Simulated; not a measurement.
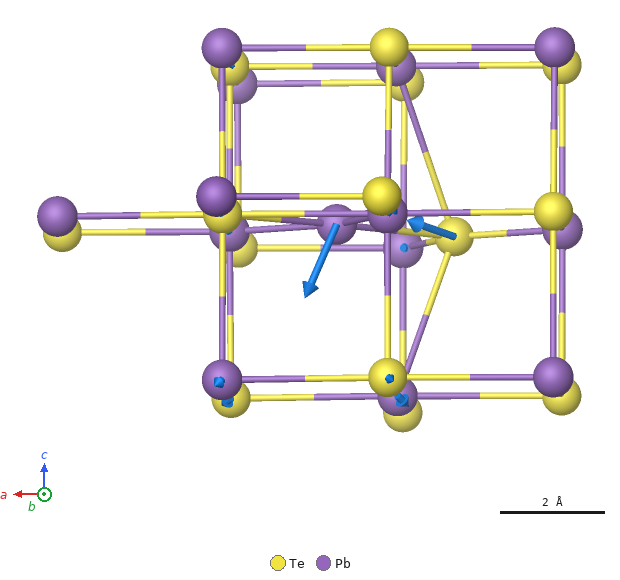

A relaxation of a defect cell of composition Te₃₂Pb₃₃ (cell charge +1). The starting structure is drawn; blue arrows show the displacements, at their true length.

The picture is a ball-and-stick view of the atoms within 5.8 Å of the atom that moves most (axes of the cell of the calculation (origin shifted)), seen from a free direction.

The calculation used DFT, PBEsol, PAW, plane waves. Settings: plane-wave cutoff 420 eV; k-point mesh 1 × 1 × 1; mesh shifted by (0.25, 0.25, 0.25); collinear spin; atoms relaxed in a fixed cell; force threshold 0.03 eV/Å; at most 80 steps.

Question: What happened in the run?

Answer: The atom that moves furthest is a Pb atom (1.60 Å roughly along [1 0 −2]). By element the largest moves are Pb 1.60 Å, Te 1.27 Å. The cell doesn't change. Among the contacts that change: Pb–Te 4.039 → 2.993 Å, Pb–Pb 2.354 → 3.244 Å, Pb–Te 4.466 → 3.607 Å, Pb–Te 3.982 → 3.236 Å. New bonds form: Pb–Te (3.98 → 3.24 Å), Pb–Te (4.04 → 2.99 Å). Bonds break: Pb–Pb (2.35 → 3.24 Å). Among the angles between lasting bonds that change: Te–Pb–Te 178.5° → 112.7°, Pb–Te–Pb 145.7° → 96.2°, Te–Pb–Pb 152.2° → 116.7°. After 14 geometry steps the energy has fallen by 8.554 eV per cell of the calculation. The largest force component goes from 8.5 to 0.025 eV/Å.

Limits of the set-up: the cell is charged, on a uniform background, and energies carry no finite-size correction.

Time and hardware: the PBEsol relaxation behind this (65 atoms in its input) took 57 s on one NVIDIA GB300 GPU, with 8 threads of Arm Neoverse V2. Launch command: `dft run in.yaml --threads 8 --pin off --max-ram 118750MiB --runs-dir r --events-out ev --progress --plain --backend cuda --devices 0,`. The host was shared, so the time is rough. The program was a development build.
